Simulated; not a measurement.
# SnSbS2: a closer look at a trial structure, part 2 of 3

Aim: for this structure of SnSbS2, compute bands, density of states and charges, tighten the relaxation, compute its phonons and see how the gap depends on the level of theory.

DFT PBE, scalar-relativistic, plane waves, PAW. Earlier steps stand in the parts before.

### 4 Relaxing to 0.001 eV/Å, on the response runs' mesh and smearing

input.yaml

```yaml
crystal:
  lattice:
    - [4.1128987829, 0.0, 0.0]
    - [0.0, 4.1128987829, 0.0]
    - [0.0, 0.0, 5.8289008407]
  atoms:
    - { symbol: Sn, position: [0.0, 0.0, 0.5] }
    - { symbol: Sb, position: [0.5, 0.5, 0.0] }
    - { symbol: S, position: [0.0, 0.0, 0.0] }
    - { symbol: S, position: [0.5, 0.5, 0.5] }
basis:
  ecutwfc: 420
kpoints:
  mp_grid: { grid: [12, 12, 8] }
hamiltonian:
  xc: pbe
scf:
  occupations: { method: fermi_dirac, width: 0.15 }
output:
  forces: true
  stress: true
  eigenvalues: true
  write_density: true
  write_potential: true
  elf: true
  volumetric_format: npy
relax:
  adjacent_minimum: "off"
  f_tol: 0.001
  max_steps: 60
  cell: { stress_tol: 0.01 }
```

The run is started by

```console
> dft run input.yaml --threads 1 --pin off --max-ram 2560MiB --backend cpu --events-out ev --progress --plain --runs-dir out
```

Log:

```text
Warning: RAYON_NUM_THREADS=1 ignored (pool sized by the plan → 1); use --threads N
band count auto-derived: 26 (N_el = 41.0; filled up to band 21; 25 by the electrons, moments and atoms)
Engine: dft, x86_64-unknown-linux-gnu
Pseudopotentials: kind: paw
Pseudopotential: Sn, paw, valence charge 14, recommended cutoff 420 eV (normal), Sn.paw
Pseudopotential: Sb, paw, valence charge 15, recommended cutoff 420 eV (normal), Sb.paw
Pseudopotential: S, paw, valence charge 6, recommended cutoff 420 eV (normal), S.paw
Functional definition: PBE
  parameter kappa = 0.804
  parameter beta = 0.06672455060314922
  exchange = pbe_x(kappa = kappa, mu = beta*pi^2/3)
  correlation = pbe_c(beta = beta)
Crystal: 4 atoms, lattice volume = 98.601 Å³
Basis set: ecut = 420 eV, 1923 PW (Γ), exchange–correlation on 60×60×80 points (8 copies of the dense FFT grid, shifted against one another)
Bands: 26, of which v1, the nominal top of the filled ones, is band 21 counted from 1 (20 counted from 0)
Symmetry: 16 space group operations
Space group: P4/mmm (ITA 123), of the structure as read, at distance tolerance 4.6e-5 Å
k-points: 140 of 1152
Non-local potential: Sn, projectors of the file, l = 0: 2, l = 1: 2, l = 2: 2, l = 3: 2
Non-local potential: Sb, projectors of the file, l = 0: 2, l = 1: 2, l = 2: 2, l = 3: 2
Non-local potential: S, projectors of the file, l = 0: 2, l = 1: 2, l = 2: 2
PAW form: soft (Blöchl's): semilocal exchange-correlation on the pseudo side does not see the compensation charge
PAW one-centre angular grid: Sn, 590 points (default); XC on 64 Gauss nodes
PAW one-centre angular grid: Sb, 590 points (default); XC on 64 Gauss nodes
PAW one-centre angular grid: S, 110 points (default); XC on 64 Gauss nodes
Initial density: superposition of atomic densities (neutral atoms: chi_scale 0, normalization atom), corrected by the library's trained network
Initial wavefunctions: pseudopotential atomic-orbital guess
Functional: x = pbe(κ = 0.804, μ = 0.2195149727645171), c = pbe(β = 0.06672455060314922)
SCF iter   1: F=—  HF=-14313.537004 eV  |F-HF|=—  |Δ(HF+E_count)|=         —  Δρ=9.67e-4  dr2=9.15e-4  ethr=1.77e-3  ⟨swp⟩=9.0  Hψ=40786  notcnv=0  defer=38
automatic band count: the SCF goes on with 31 bands, as 26 were too few: the levels above may hold too much charge
preconditioner: auto → Kerker (q_TF=auto, 2.357 Å⁻¹)  [metal: Δε(μ)=0.010 eV  Ē_g=10.849 eV  σ=0.150 eV  W_gap=0.02  n_scr=20 (ndim 8)  ℏωp=17.1 eV  f_vac=0.000  D(μ)=1.95/eV (n_scr^D=14)]
SCF iter   2: F=—  HF=-14313.535917 eV  |F-HF|=—  |Δ(HF+E_count)|=   1.09e-3  Δρ=5.39e-4  dr2=2.37e-4  ethr=2.23e-6  ⟨swp⟩=2.2  Hψ=8340  notcnv=0  defer=39
SCF iter   3: F=—  HF=-14313.535978 eV  |F-HF|=—  |Δ(HF+E_count)|=   6.05e-5  Δρ=2.21e-4  dr2=4.36e-5  ethr=5.78e-7  ⟨swp⟩=2.5  Hψ=7414  notcnv=0  defer=39
SCF iter   4: F=—  HF=-14313.536209 eV  |F-HF|=—  |Δ(HF+E_count)|=   2.31e-4  Δρ=6.70e-5  dr2=3.71e-6  ethr=1.06e-7  ⟨swp⟩=2.0  Hψ=5678  notcnv=0  defer=39
SCF iter   5: F=—  HF=-14313.536209 eV  |F-HF|=—  |Δ(HF+E_count)|=   5.91e-8  Δρ=1.39e-5  dr2=1.78e-7  ethr=9.04e-9  ⟨swp⟩=2.0  Hψ=7071  notcnv=0  defer=39
SCF iter   6: F=-14313.536209 eV  HF=-14313.536209 eV  |F-HF|=8.32e-9  |Δ(HF+E_count)|=   6.97e-8  Δρ=4.00e-6  dr2=1.88e-8  ethr=2.44e-10  ⟨swp⟩=13.7  Hψ=27862  notcnv=0
SCF 1 converged in 6 iterations: F = -14313.536209 eV  dr2 = 1.88e-8
relax step   1: F+E_penalty+E_count = -14313.53620921 eV  Δ(F+E_penalty+E_count) = +0.000e0 eV  max|allowed force component| = 4.856e-30 eV/Å  Δτ_max = 0.0000 Å  P = +0.014 GPa  Ω = 98.601 Å³  (6 SCF iters, dr2 threshold 1.00e-7 eV, accepted)
Crystal: 4 atoms, lattice volume = 98.640 Å³
Bands: 31, of which v1, the nominal top of the filled ones, is band 21 counted from 1 (20 counted from 0)
Initial density: handed on by an earlier stage of this run
Initial wavefunctions: those handed on with the density
iter 1 solved again at ethr=4.15e-9 eV; its pass at ethr=3.10e-3 eV (dr2=1.70e-6 eV) is discarded
SCF iter   1: F=—  HF=-14313.536000 eV  |F-HF|=—  |Δ(HF+E_count)|=         —  Δρ=1.87e-5  dr2=1.01e-6  ethr=4.15e-9  ⟨swp⟩=3.0  Hψ=23268  notcnv=0
preconditioner: auto → Kerker (q_TF=auto, 2.357 Å⁻¹)  [metal: Δε(μ)=0.007 eV  Ē_g=10.850 eV  σ=0.150 eV  W_gap=0.01  n_scr=20 (ndim 8)  ℏωp=17.1 eV  f_vac=0.000  D(μ)=1.95/eV (n_scr^D=14)]
SCF iter   2: F=—  HF=-14313.536208 eV  |F-HF|=—  |Δ(HF+E_count)|=   2.08e-4  Δρ=1.18e-5  dr2=4.22e-7  ethr=2.46e-9  ⟨swp⟩=1.0  Hψ=4341  notcnv=0
SCF iter   3: F=—  HF=-14313.536208 eV  |F-HF|=—  |Δ(HF+E_count)|=   8.43e-8  Δρ=3.94e-6  dr2=5.15e-8  ethr=1.03e-9  ⟨swp⟩=1.2  Hψ=4368  notcnv=0
SCF iter   4: F=—  HF=-14313.536208 eV  |F-HF|=—  |Δ(HF+E_count)|=   6.97e-9  Δρ=1.45e-6  dr2=3.49e-9  ethr=1.26e-10  ⟨swp⟩=2.3  Hψ=5378  notcnv=0
SCF iter   5: F=-14313.536208 eV  HF=-14313.536208 eV  |F-HF|=8.91e-11  |Δ(HF+E_count)|=  9.64e-10  Δρ=4.33e-7  dr2=2.22e-10  ethr=4.39e-12  ⟨swp⟩=7.7  Hψ=21208  notcnv=0
SCF 2 converged in 5 iterations: F = -14313.536208 eV  dr2 = 2.22e-10
relax step   2: F+E_penalty+E_count = -14313.53620786 eV  Δ(F+E_penalty+E_count) = +1.343e-6 eV  max|allowed force component| = 5.897e-29 eV/Å  Δτ_max = 0.0000 Å  P = -0.009 GPa  Ω = 98.640 Å³  energy of the carried Pulay correction = -5.737e-6 eV  (5 SCF iters, dr2 threshold 1.80e-9 eV, accepted)
Crystal: 4 atoms, lattice volume = 98.625 Å³
iter 1 solved again at ethr=2.97e-10 eV; its pass at ethr=3.10e-3 eV (dr2=1.22e-7 eV) is discarded
SCF iter   1: F=—  HF=-14313.536002 eV  |F-HF|=—  |Δ(HF+E_count)|=         —  Δρ=5.06e-6  dr2=5.02e-8  ethr=2.97e-10  ⟨swp⟩=3.0  Hψ=23508  notcnv=0
SCF iter   2: F=—  HF=-14313.536211 eV  |F-HF|=—  |Δ(HF+E_count)|=   2.08e-4  Δρ=3.35e-6  dr2=2.28e-8  ethr=1.23e-10  ⟨swp⟩=2.0  Hψ=5762  notcnv=0
SCF iter   3: F=—  HF=-14313.536211 eV  |F-HF|=—  |Δ(HF+E_count)|=   4.24e-9  Δρ=1.36e-6  dr2=2.92e-9  ethr=5.56e-11  ⟨swp⟩=2.2  Hψ=5327  notcnv=0
SCF iter   4: F=—  HF=-14313.536211 eV  |F-HF|=—  |Δ(HF+E_count)|=  3.89e-10  Δρ=6.36e-7  dr2=5.96e-10  ethr=7.12e-12  ⟨swp⟩=1.3  Hψ=4531  notcnv=0
SCF iter   5: F=-14313.536211 eV  HF=-14313.536211 eV  |F-HF|=1.82e-11  |Δ(HF+E_count)|=  8.00e-11  Δρ=1.37e-7  dr2=2.59e-11  ethr=1.33e-12  ⟨swp⟩=6.2  Hψ=17687  notcnv=0
SCF 3 converged in 5 iterations: F = -14313.536211 eV  dr2 = 2.59e-11
relax step   3: F+E_penalty+E_count = -14313.53621076 eV  Δ(F+E_penalty+E_count) = -2.896e-6 eV  max|allowed force component| = 1.079e-28 eV/Å  Δτ_max = 0.0000 Å  P = -0.000 GPa  Ω = 98.625 Å³  energy of the carried Pulay correction = -3.471e-6 eV  (5 SCF iters, dr2 threshold 5.45e-10 eV, accepted)
Initial wavefunctions: pseudopotential atomic-orbital guess (no wavefunctions were taken with the density)
iter 1 solved again at ethr=3.60e-7 eV; its pass at ethr=3.10e-3 eV (dr2=1.47e-4 eV) is discarded
SCF iter   1: F=—  HF=-14313.536006 eV  |F-HF|=—  |Δ(HF+E_count)|=         —  Δρ=2.75e-6  dr2=4.07e-9  ethr=3.60e-7  ⟨swp⟩=2.9  Hψ=33516  notcnv=0
eigensolver tolerance schedule: the retry pair's looser diagonalisation over-reported the residual by 36199.10 of it (diagonalisation noise at an unbounded share of the residual, at the tolerance the schedule requests for it); recorded, not acted on — ethr = c·dr2/N_el stays at c = 1.0e-1
SCF iter   2: F=—  HF=-14313.536213 eV  |F-HF|=—  |Δ(HF+E_count)|=   2.07e-4  Δρ=1.69e-6  dr2=1.78e-9  ethr=9.93e-12  ⟨swp⟩=3.7  Hψ=10772  notcnv=0
SCF iter   3: F=—  HF=-14313.536213 eV  |F-HF|=—  |Δ(HF+E_count)|=  7.75e-10  Δρ=1.02e-6  dr2=6.21e-10  ethr=4.34e-12  ⟨swp⟩=2.0  Hψ=5045  notcnv=0
SCF iter   4: F=—  HF=-14313.536213 eV  |F-HF|=—  |Δ(HF+E_count)|=  2.47e-10  Δρ=2.36e-7  dr2=2.95e-11  ethr=1.51e-12  ⟨swp⟩=2.0  Hψ=6442  notcnv=0
SCF iter   5: F=-14313.536213 eV  HF=-14313.536213 eV  |F-HF|=0.00e0  |Δ(HF+E_count)|=  3.64e-12  Δρ=2.68e-8  dr2=1.10e-12  ethr=1.00e-12  ⟨swp⟩=6.4  Hψ=20462  notcnv=0
SCF 4 converged in 5 iterations: F = -14313.536213 eV  dr2 = 1.10e-12
relax step   4: F+E_penalty+E_count = -14313.53621323 eV  Δ(F+E_penalty+E_count) = -2.475e-6 eV  max|allowed force component| = 1.671e-28 eV/Å  Δτ_max = 0.0000 Å  P = -0.000 GPa  Ω = 98.625 Å³  stress off target by 4.24e-4 GPa  SCF on the basis re-selected at this cell (its energy is not comparable with the rows above)  (5 SCF iters)
basis re-selected at this cell: Δ(F+E_penalty+E_count) = -2.475e-6 eV, ΔP = -0.000 GPa vs the last step (what re-selecting the basis moved, of the pressure what is left beyond the Pulay correction that the steps carried, after the strain that the cell walked since its last selection, with what the two solves' SCF thresholds leave and, on support functions, any second-order correction that the steps lacked; it is no measure of the basis error at this ecutwfc). This SCF's stress stands 4.24e-4 GPa from its target on what of the cell is left free (relax.cell.stress_tol is 1.00e-2 GPa) and its largest allowed force component is 1.67e-28 eV/Å (relax.f_tol is 1.00e-3 eV/Å): within both
SCF converged after 5 iterations
Free energy (F): -14313.536213 eV
Harris-Foulkes:  -14313.536213 eV  (|F-HF|=0.00e0)
Internal energy: -14313.397544 eV  (E = F + TS)
E sigma→0 (E₀):  -14313.466878 eV
Entropy (-TS):   -0.138670 eV (-34.667 meV/atom)
Fermi energy:    9.037723 eV
--- Per-component energies (eV) ---
  E_band       = -278.535886
  E_kinetic    = 600.989518
  E_local      = -2781.843595  (includes V_loc(G=0)·N_el)
  E_nonlocal   = 385.660360
  E_hartree    = 1366.074636
  E_xc         = -714.917515
  E_vxc        = -366.125211  (∫ρ·V_xc dr)
  E_paw        = -9906.065487  (= ΣΔE_a)
  E_vpaw       = -849.366256  (= ΣTr[D̂ρ^β])
  E_aug_tail   = 0.000001  (compensation charges beyond the density's cutoff)
  E_ewald      = -3263.295462
  E_smearing   = -0.138670  (= −TS)
  E_closure    = 0.000000  (closes the sum)
  Σ components = -14313.536213   (vs F -14313.536213, Δ=0.00e0)
--- Forces (eV/Å), atoms counted from 1 ---
  atom   1  Sn     0.00000000    -0.00000000     0.00000000
  atom   2  Sb    -0.00000000    -0.00000000    -0.00000000
  atom   3  S     -0.00000000     0.00000000     0.00000000
  atom   4  S      0.00000000    -0.00000000    -0.00000000
  max |Σ_I F_I| component: 1.06e-28 eV/Å
--- Stress (GPa, compression-positive) ---
       -0.000087      -0.000000      -0.000000
       -0.000000      -0.000087      -0.000000
       -0.000000      -0.000000      -0.000424
  P = ⅓ Tr σ = -0.0002 GPa (-0.002 kbar)
--- Band table (eV; the first three rows and the last of 140) ---
  k-point 0: bands = ["-20.7624", "-20.7581", "-20.7579", "-20.7579", "-20.7508", "-12.9890", "-12.9783", "-12.9638", "-12.9638", "-12.9598", "-5.5799", "-4.0467", "0.9872", "2.5924", "3.4527", "4.4254", "4.4254", "5.8976", "5.9104", "5.9104", "11.4848", "12.0397", "12.0397", "12.2202", "13.8457", "13.8457", "13.9013", "14.3498", "14.3498", "14.3750", "16.3570"]
  k-point 1: bands = ["-20.7624", "-20.7581", "-20.7579", "-20.7579", "-20.7508", "-12.9885", "-12.9783", "-12.9638", "-12.9638", "-12.9598", "-5.5370", "-4.1177", "0.8561", "2.7667", "3.4429", "4.4677", "4.4677", "5.8485", "5.8485", "6.2119", "11.5431", "11.5581", "11.9902", "11.9902", "13.4792", "13.7063", "13.7063", "14.1118", "14.6918", "14.6918", "16.4012"]
  k-point 2: bands = ["-20.7624", "-20.7579", "-20.7579", "-20.7579", "-20.7507", "-12.9873", "-12.9783", "-12.9639", "-12.9639", "-12.9598", "-5.4127", "-4.3096", "0.6626", "2.6153", "4.0697", "4.5883", "4.5883", "5.6810", "5.6810", "6.8775", "10.2958", "11.7157", "11.9073", "11.9073", "12.5413", "13.4940", "13.4940", "13.5687", "15.4576", "15.4576", "16.5281"]
  k-point 139: bands = ["-20.7594", "-20.7594", "-20.7575", "-20.7528", "-20.7516", "-12.9907", "-12.9689", "-12.9689", "-12.9680", "-12.9482", "-4.0560", "-3.9115", "-0.3676", "1.7496", "3.1249", "3.1249", "3.6434", "3.6434", "6.9409", "7.4837", "8.8814", "10.4021", "12.3885", "12.3885", "12.9686", "12.9686", "15.4985", "15.4985", "15.9888", "15.9888", "19.3397"]
--- Relaxed structure (3 steps of the walk, 3 accepted, 1 SCFs on fresh bases) ---
  F+E_penalty+E_count = -14313.53621323 eV   max|allowed force component| = 1.671e-28 eV/Å   (the final SCF, on the basis selected at the relaxed cell)
  cell:  # Å, volume = 98.6248 Å³
    - [4.113898974528152, 6.6976272219643804e-37, 0.0]
    - [6.6976272219643804e-37, 4.113898974528152, 0.0]
    - [0.0, 0.0, 5.827452557290815]
  atoms:
    - { symbol: Sn, position: [-5.930490650772601e-38, 9.217268601803199e-38, 0.5] }
    - { symbol: Sb, position: [0.49999999999999994, 0.49999999999999994, 0.0] }
    - { symbol: S, position: [-3.851246338272809e-37, -5.073070315721141e-38, 0.0] }
    - { symbol: S, position: [0.49999999999999994, 0.49999999999999994, 0.5] }
```

Run time: 2 min. Hardware: 1 thread of Intel Xeon Platinum 8259CL at 2.50GHz (Skylake/Cascade Lake), shared host; peak memory 0.69 GiB.

Step by step:

| step | E - E(step 1) (eV/cell) | largest force component (eV/Å) | pressure (GPa) | volume (Å³) |
| --- | --- | --- | --- | --- |
| 1 | 0.0000 | 0.0000 | 0.01 | 98.60 |
| 2 | 0.0000 | 0.0000 | -0.01 | 98.64 |
| 3 | 0.0000 | 0.0000 | 0.00 | 98.62 |
| 4 | 0.0000 | 0.0000 | 0.00 | 98.62 |

Step 1 is the start. Step 4 repeats the geometry before it on a plane-wave basis chosen anew for that cell, so its energy need not be comparable with the rows above.

|  | before | after | change |
| --- | --- | --- | --- |
| a (Å) | 4.113 | 4.114 | 0.0 % |
| b (Å) | 4.113 | 4.114 | 0.0 % |
| c (Å) | 5.829 | 5.827 | 0.0 % |
| volume (Å³/atom) | 24.65 | 24.66 | 0.0 % |
| shortest distance (Å) | 2.908 | 2.909 | 0.0 % |
| space group (0.01 Å) | P4/mmm | P4/mmm | same |

The run keeps the 16 symmetry operations of the start, so it could not have lowered the symmetry.

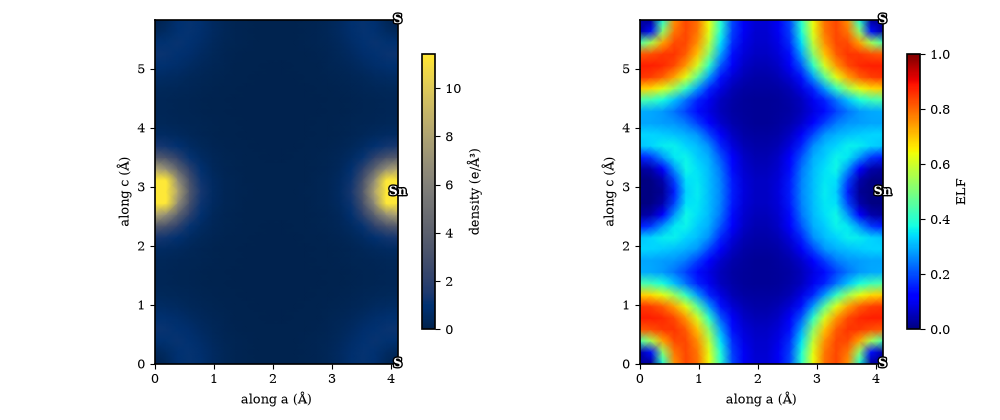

Density (left) and ELF (right) in a lattice plane of the grid's cell (edges 4.11 and 5.83 Å, at 0.000 of the third edge), which holds Sn and S. Only atoms in the plane are labelled; the density scale stops at 11.41 e/Å³. Both are smooth fields of the valence electrons: close to the nuclei they are not physical.

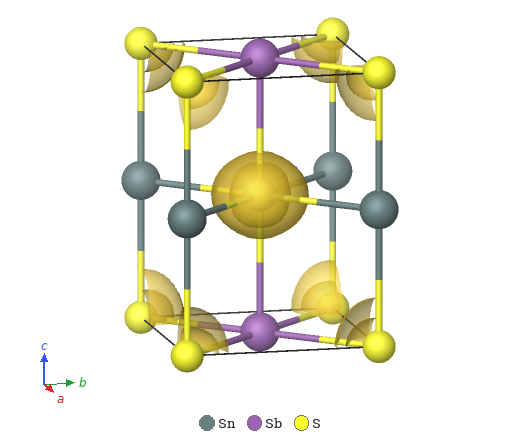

Surface of ELF = 0.82, drawn in one cell.

The highest ELF values outside the cores: 0.88 in the shell around S, 0.8 Å from S.

### 5 The same system, input altered

input.yaml

```yaml
crystal:
  lattice:
    - [4.1138989745, 0.0, 0.0]
    - [0.0, 4.1138989745, 0.0]
    - [0.0, 0.0, 5.8274525573]
  atoms:
    - { symbol: Sn, position: [0.0, 0.0, 0.5] }
    - { symbol: Sb, position: [0.5, 0.5, 0.0] }
    - { symbol: S, position: [0.0, 0.0, 0.0] }
    - { symbol: S, position: [0.5, 0.5, 0.5] }
basis:
  ecutwfc: 420
kpoints:
  mp_grid: { grid: [12, 12, 8] }
hamiltonian:
  xc: pbe
scf:
  occupations: { method: fermi_dirac, width: 0.15 }
  max_iter: 60
output:
  forces: true
  eigenvalues: true
  stress: true
total_charge: -6
```

The run is started by

```console
> dft run input.yaml --threads 1 --pin off --max-ram 2560MiB --backend cpu --events-out ev --progress --plain --runs-dir out
```

Log (excerpt; [...] marks lines left out):

```text
Warning: RAYON_NUM_THREADS=1 ignored (pool sized by the plan → 1); use --threads N
band count auto-derived: 30 (N_el = 47.0; filled up to band 24; 29 by the electrons, moments and atoms)
[...]
[... 3 set-up lines as earlier in the session ...]
[...]
--- Forces (eV/Å), atoms counted from 1 ---
  atom   1  Sn     0.00000000    -0.00000000     0.00000000
  atom   2  Sb    -0.00000000    -0.00000000    -0.00000000
  atom   3  S     -0.00000000     0.00000000     0.00000000
  atom   4  S      0.00000000    -0.00000000    -0.00000000
[...]
--- Stress (GPa, compression-positive) ---
       11.532208      -0.000000       0.000000
       -0.000000      11.532208       0.000000
        0.000000       0.000000      10.945443
  P = ⅓ Tr σ = 11.3366 GPa (113.366 kbar)
--- Band table (eV; the first three rows and the last of 140) ---
[...]
```

Wall time 34 s (1 thread of Intel Xeon Platinum 8259CL at 2.50GHz (Skylake/Cascade Lake), shared host); peak memory 0.62 GiB.

### 6 A look at that input

The run converged and reported no error. That alone doesn't make the input a sound one.

The suspect setting: total_charge is -6. With this charge the calculation describes a differently charged system.

The way back: delete total_charge (the default then holds).

```
    run     ending   energy change  pressure (GPa)  gap (eV)  force (eV/Å)  cycles   time
 step 4  converged               -             0.0      0.00          0.00      21  2 min
altered  converged  not comparable            11.3      0.00          0.00       9   34 s
```

A change of charge puts the total energy on another scale; the pressure goes from 0.0 to 11.3 GPa. A charged periodic cell is neutralised by a uniform background, so its energy and pressure also depend on the cell's size.

### 7 Phonons on a q mesh

input.yaml

```yaml
crystal:
  lattice:
    - [4.1138989745, 0.0, 0.0]
    - [0.0, 4.1138989745, 0.0]
    - [0.0, 0.0, 5.8274525573]
  atoms:
    - { symbol: Sn, position: [0.0, 0.0, 0.5] }
    - { symbol: Sb, position: [0.5, 0.5, 0.0] }
    - { symbol: S, position: [0.0, 0.0, 0.0] }
    - { symbol: S, position: [0.5, 0.5, 0.5] }
basis:
  ecutwfc: 420
kpoints:
  mp_grid: { grid: [12, 12, 8] }
hamiltonian:
  xc: pbe
scf:
  occupations: { method: fermi_dirac, width: 0.15 }
output:
  eigenvalues: true
phonons:
  method: dfpt
  eigenvectors: true
  qmesh: [2, 2, 1]
  temperatures: { t_max: 1000, t_step: 100 }
  qpath:
    path:
      - [[0.0, 0.0, 0.0], [0.0, 0.5, 0.0], [0.5, 0.5, 0.0], [0.0, 0.0, 0.0], [0.0, 0.0, 0.5], [0.0, 0.5, 0.5], [0.5, 0.5, 0.5], [0.0, 0.0, 0.5]]
      - [[0.0, 0.5, 0.0], [0.0, 0.5, 0.5]]
      - [[0.5, 0.5, 0.0], [0.5, 0.5, 0.5]]
    npoints: 8
```

The run is started by

```console
> dft run input.yaml --threads 1 --pin off --max-ram 2560MiB --backend cpu --events-out ev --progress --plain --runs-dir out
```

Log:

```text
Warning: RAYON_NUM_THREADS=1 ignored (pool sized by the plan → 1); use --threads N
band count auto-derived: 26 (N_el = 41.0; filled up to band 21; 25 by the electrons, moments and atoms)
[... 10 set-up lines as earlier in the session ...]
Crystal: 4 atoms, lattice volume = 98.625 Å³
Basis set: ecut = 420 eV, 1923 PW (Γ), exchange–correlation on 60×60×80 points (8 copies of the dense FFT grid, shifted against one another)
Bands: 26, of which v1, the nominal top of the filled ones, is band 21 counted from 1 (20 counted from 0)
[... 1 set-up line as earlier in the session ...]
k-points: 140 of 1152
[... 10 set-up lines as earlier in the session ...]
SCF iter   1: F=—  HF=-14313.537260 eV  |F-HF|=—  |Δ(HF+E_count)|=         —  Δρ=9.74e-4  dr2=9.37e-4  ethr=1.77e-3  ⟨swp⟩=9.0  Hψ=40838  notcnv=0  defer=39
automatic band count: the SCF goes on with 31 bands, as 26 were too few: the levels above may hold too much charge
preconditioner: auto → Kerker (q_TF=auto, 2.357 Å⁻¹)  [metal: Δε(μ)=0.009 eV  Ē_g=10.848 eV  σ=0.150 eV  W_gap=0.01  n_scr=20 (ndim 8)  ℏωp=17.1 eV  f_vac=0.000  D(μ)=1.95/eV (n_scr^D=14)]
SCF iter   2: F=—  HF=-14313.536129 eV  |F-HF|=—  |Δ(HF+E_count)|=   1.13e-3  Δρ=5.41e-4  dr2=2.38e-4  ethr=2.28e-6  ⟨swp⟩=2.2  Hψ=8355  notcnv=0  defer=40
SCF iter   3: F=—  HF=-14313.536185 eV  |F-HF|=—  |Δ(HF+E_count)|=   5.57e-5  Δρ=2.33e-4  dr2=4.83e-5  ethr=5.80e-7  ⟨swp⟩=2.7  Hψ=7628  notcnv=0  defer=40
SCF iter   4: F=—  HF=-14313.536213 eV  |F-HF|=—  |Δ(HF+E_count)|=   2.78e-5  Δρ=6.38e-5  dr2=3.48e-6  ethr=1.18e-7  ⟨swp⟩=2.0  Hψ=5693  notcnv=0  defer=40
SCF iter   5: F=—  HF=-14313.536213 eV  |F-HF|=—  |Δ(HF+E_count)|=   4.11e-7  Δρ=1.46e-5  dr2=1.92e-7  ethr=8.48e-9  ⟨swp⟩=2.0  Hψ=7051  notcnv=0  defer=40
SCF iter   6: F=—  HF=-14313.536213 eV  |F-HF|=—  |Δ(HF+E_count)|=   5.85e-8  Δρ=3.53e-6  dr2=1.72e-8  ethr=4.67e-10  ⟨swp⟩=2.0  Hψ=6441  notcnv=0  defer=40
SCF iter   7: F=—  HF=-14313.536213 eV  |F-HF|=—  |Δ(HF+E_count)|=   2.83e-9  Δρ=1.61e-6  dr2=2.73e-9  ethr=4.20e-11  ⟨swp⟩=2.6  Hψ=6447  notcnv=0  defer=40
SCF iter   8: F=—  HF=-14313.536213 eV  |F-HF|=—  |Δ(HF+E_count)|=  1.66e-10  Δρ=5.53e-7  dr2=4.89e-10  ethr=6.65e-12  ⟨swp⟩=2.0  Hψ=6983  notcnv=0  defer=40
SCF iter   9: F=—  HF=-14313.536213 eV  |F-HF|=—  |Δ(HF+E_count)|=  9.82e-11  Δρ=1.94e-7  dr2=6.07e-11  ethr=1.19e-12  ⟨swp⟩=2.0  Hψ=6301  notcnv=0  defer=40
SCF iter  10: F=-14313.536213 eV  HF=-14313.536213 eV  |F-HF|=3.64e-12  |Δ(HF+E_count)|=  2.55e-11  Δρ=3.92e-8  dr2=2.16e-12  ethr=1.00e-12  ⟨swp⟩=11.0  Hψ=20834  notcnv=0
SCF 1 converged in 10 iterations: F = -14313.536213 eV  dr2 = 2.16e-12
phonons: the bands overlap, so this run is a metal and interpolates without the dipole-dipole term. If the crystal is really an insulator or semiconductor, its LO-TO splitting is missing
NSCF: frozen V_eff on 140 k-points
NSCF: frozen V_eff on 245 k-points
DFPT response loops at q = (0, 0, 0) (fractional): preconditioner auto → Kerker (q_TF=auto, 2.357 Å⁻¹) (partly filled bands, converged f_vac=0.000); β = 1.00, the filter's whole step (`scf.mixing.beta` (0.50) is not read by the response loops under this deck's `scf.mixing.preconditioner`; to damp them name `kerker` or `kerker_dos`, under which they read `scf.mixing.beta`, and type it under 1.00, their step now; both keys bind the ground state too); Broyden in place of MSR1
NSCF: frozen V_eff on 490 k-points
DFPT response loops at q = (0, -0.5, 0) (fractional): mixed as the last ones told, above
NSCF: frozen V_eff on 490 k-points
DFPT response loops at q = (-0.5, -0.5, 0) (fractional): mixed as the last ones told, above
```

It took 25 min on 1 thread of Intel Xeon Platinum 8259CL at 2.50GHz (Skylake/Cascade Lake), shared host.

It was stopped at the time limit.

(Continued in part 3 of 3.)
